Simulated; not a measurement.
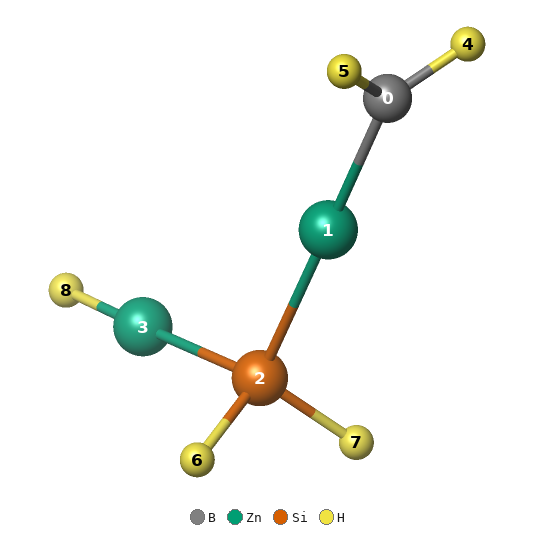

Starting geometry of the run. Atoms are numbered from 0, in the order of the input.

The calculation was set up as follows.

```yaml
crystal:
  periodic: [false, false, false]
  atoms:
    - {symbol: B, position_ang: [1.079142, 1.961052, -2.038106]}
    - {symbol: Zn, position_ang: [0.644577, 0.489491, -0.618166]}
    - {symbol: Si, position_ang: [0.120372, -1.184066, 0.997947]}
    - {symbol: Zn, position_ang: [-2.126815, -1.260726, 1.748385]}
    - {symbol: H, position_ang: [0.870970, 1.808600, -3.210298]}
    - {symbol: H, position_ang: [1.559022, 3.021644, -1.746319]}
    - {symbol: H, position_ang: [1.001029, -1.015507, 2.199323]}
    - {symbol: H, position_ang: [0.464889, -2.534479, 0.445309]}
    - {symbol: H, position_ang: [-3.613196, -1.286019, 2.221935]}
basis:
  gaussian: {orbitals: def2-SVP}
magnetization: {spin_polarized: true, initial_magnetization: 0}
hamiltonian: {xc: {name: PBE}, dispersion: d4}
md: {timestep: 1 fs, n_steps: 30, ensemble: nvt_nose_hoover, temperature: 1500, initial_velocities: maxwell_boltzmann, seed: 690}
```

Command:

```sh
dft run in.yaml --threads 2 --pin off --events-out ev --progress --plain --max-ram 31744MiB --backend cpu
```

What the program printed (its end):

```
mean field -105434.88742631 eV, -3874.6606465834 hartree, gradient 1.2e-5 eV, S^2 0.000000; 3 other end points of the search recorded, 0 dependent functions left out
the calculation of the forces begins
reference -105434.88748428 eV, -3874.6606487137 hartree; 42, 42 occupied and 77, 77 virtual orbitals, 1356 factors
md step    30: t =    30.00 fs  T =   686.7 K  F+E_penalty+E_count = -105435.06222735 eV  E_kin = 0.621301 eV  conserved = -105434.45979200 eV  (52 SCF iters, 5 dispersion substeps)
Total energy: -105435.06228532 eV, -3874.6670725336 hartree
Atom 0 at     1.532648     1.766760    -2.107053 Å, force     0.502850    -0.873075    -0.716531 eV/Å
Atom 1 at     0.522080     0.612025    -0.663567 Å, force     0.243954    -0.737757     0.472388 eV/Å
Atom 2 at     0.123931    -1.258258     1.091942 Å, force    -0.791645     0.918962    -1.132341 eV/Å
Atom 3 at    -2.105343    -1.313111     1.787155 Å, force    -0.704538     0.951289    -0.466055 eV/Å
Atom 4 at     2.176725     1.302874    -3.122009 Å, force    -0.779387     0.350542     0.978683 eV/Å
Atom 5 at     1.746836     2.922033    -1.869165 Å, force     0.042029     0.554012     0.011230 eV/Å
Atom 6 at     1.298191    -1.651896     1.820719 Å, force     1.148151     0.014551     1.080398 eV/Å
Atom 7 at     0.236351    -2.392006     0.139009 Å, force    -0.225644    -0.519177    -0.640498 eV/Å
Atom 8 at    -3.585419    -0.585942     1.491968 Å, force     0.564230    -0.659346     0.412725 eV/Å
Dipole moment:    -0.021216     0.109185     0.030535 e Å
```

The run converged.

Cost: the calculation behind this (9 atoms in its input) took 86 s (wall time) on 2 threads of AMD EPYC 7R13. The host was shared, so the time is rough. The program was a development build.
